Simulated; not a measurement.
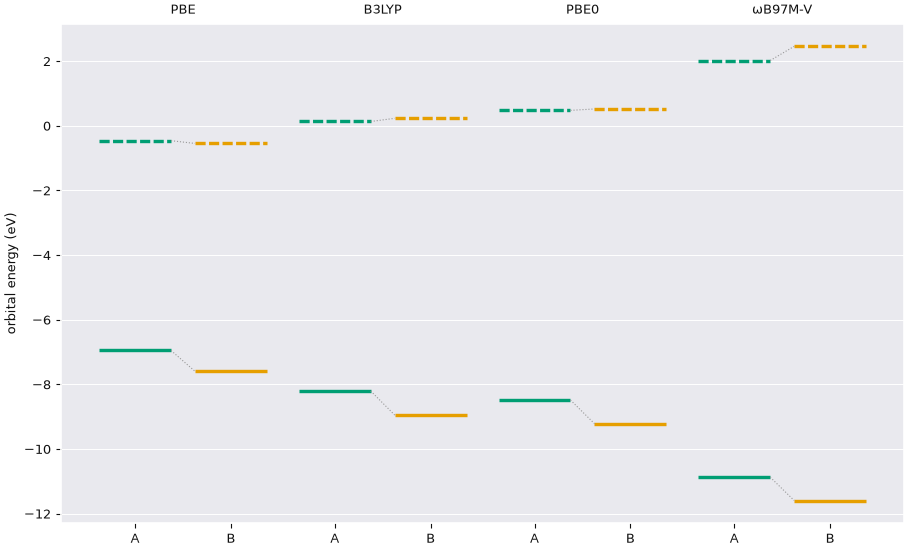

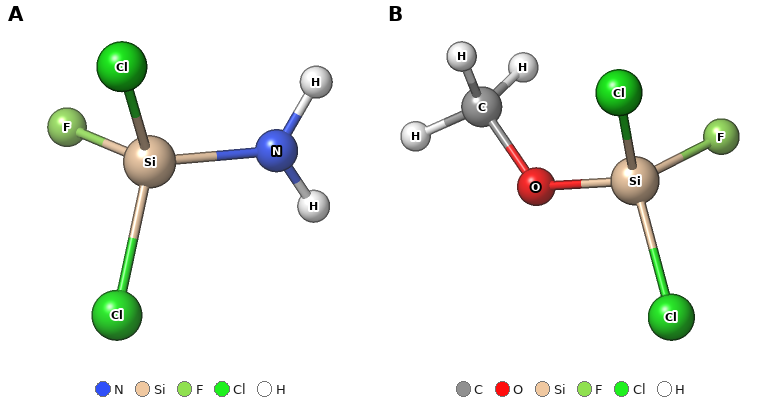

One change: A, SiNH₂Cl₂F (SMILES N[Si](F)(Cl)Cl), becomes B, CH₃Cl₂FOSi (SMILES CO[Si](F)(Cl)Cl). NH₂ on Si is replaced by CH₃O (bound through O). HOMO (solid) and LUMO (dashed) computed in def2-TZVPP at PBE0-D4/def2-TZVP geometries, both minima by their frequencies, gas phase. Empty levels above zero depend strongly on the basis.

Question: What does the change do to HOMO and LUMO?

Answer: PBE: the HOMO falls by 0.64 eV, the LUMO falls by 0.09 eV, and the separation goes from 6.49 to 7.05 eV. B3LYP: the HOMO falls by 0.74 eV, the LUMO rises by 0.10 eV, and the separation goes from 8.34 to 9.18 eV. PBE0: the HOMO falls by 0.73 eV, the LUMO rises by 0.04 eV, and the separation goes from 8.96 to 9.74 eV. ωB97M-V: the HOMO falls by 0.72 eV, the LUMO rises by 0.44 eV, and the separation goes from 12.89 to 14.05 eV.

Question: Do the functionals agree on the effect?

Answer: Not on every direction; the HOMO shift lies between −0.74 and −0.64 eV and the LUMO shift between −0.09 and 0.44 eV, while the separations themselves differ by up to 7.0 eV between functionals.

Known limits of this run: one conformer of each flexible molecule.
